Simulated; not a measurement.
**Molecular dynamics, with input and output: TaF3**

System: TaF3 (slab, 8 atoms in the cell).
Method: DFT, PBE, plane waves, PAW.

The structure is a generated slab.

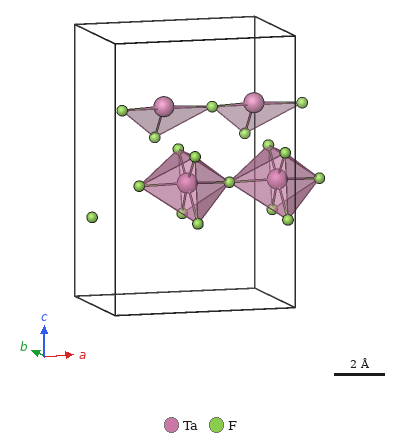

The starting structure (polyhedral view of the 2 × 1 repeat of the cell, with the vacuum cut short, seen slightly off an axis; polyhedra are completed across the faces of the cell).

Input
```yaml
crystal:
  lattice:
    - [3.833004, 0.0, 0.0]
    - [0.001471, 5.665923, 0.0]
    - [0.0, 0.0, 18.102722]
  atoms:
    - { symbol: Ta, position: [0.974662, 0.386576, 0.117927] }
    - { symbol: Ta, position: [0.966176, 0.948054, 0.266715] }
    - { symbol: F, position: [0.024017, 0.622964, 0.037959] }
    - { symbol: F, position: [0.94961, 0.137037, 0.188736] }
    - { symbol: F, position: [0.98469, 0.145852, 0.03558] }
    - { symbol: F, position: [0.983322, 0.627189, 0.184437] }
    - { symbol: F, position: [0.444813, 0.394074, 0.115244] }
    - { symbol: F, position: [0.484383, 0.906768, 0.263915] }
kpoints:
  mp_grid: { grid: [4, 3, 1] }
magnetization:
  spin_polarized: false
scf:
  occupations: { method: fermi_dirac, width: 0.1 }
  max_iter: 60
hamiltonian:
  pseudopotentials: { kind: paw }
  xc: pbe
basis:
  ecutwfc: "40 Ry/bohr"
md:
  timestep: 1.0
  n_steps: 8
  ensemble: nve
  temperature: 2000.0
  initial_velocities: maxwell_boltzmann
  seed: 297893
```

Hardware: 2 threads of Arm Neoverse V2, 24 GiB of memory available, shared host.

Command:
```bash
dft run input.yaml --threads 2 --pin off --max-ram 2560MiB --backend cpu --events-out ev --progress --plain --runs-dir out
```

The program's output
```
Error: YAML parse error: error: line 26 column 12: unknown unit factor `Ry/bohr`
  --> <input>:26:12
   |
24 |   xc: pbe
25 | basis:
26 |   ecutwfc: "40 Ry/bohr"
   |            ^ unknown unit factor `Ry/bohr`
27 | md:
28 |   timestep: 1.0
   |
```

Outcome

```tsv
quantity	value
outcome	refused by the program
```

What went wrong

This input holds a deliberate fault: a cutoff in the wrong unit (`basis.ecutwfc`). The program refused the input: “YAML parse error: error: line 26 column 12: unknown unit factor `Ry/bohr` --> <input>:26:12 | 24 | xc: pbe 25 | basis: 26 | ecutwfc: "40 Ry/bohr" | ^ unknown unit factor `Ry/bohr` 27 | md: 28 | timestep: 1.0 |”

Cost: the run behind this (8 atoms in its input) lasted 0.02 s of wall time on 2 threads of Arm Neoverse V2. The machine was shared with other jobs. The program was a development build.
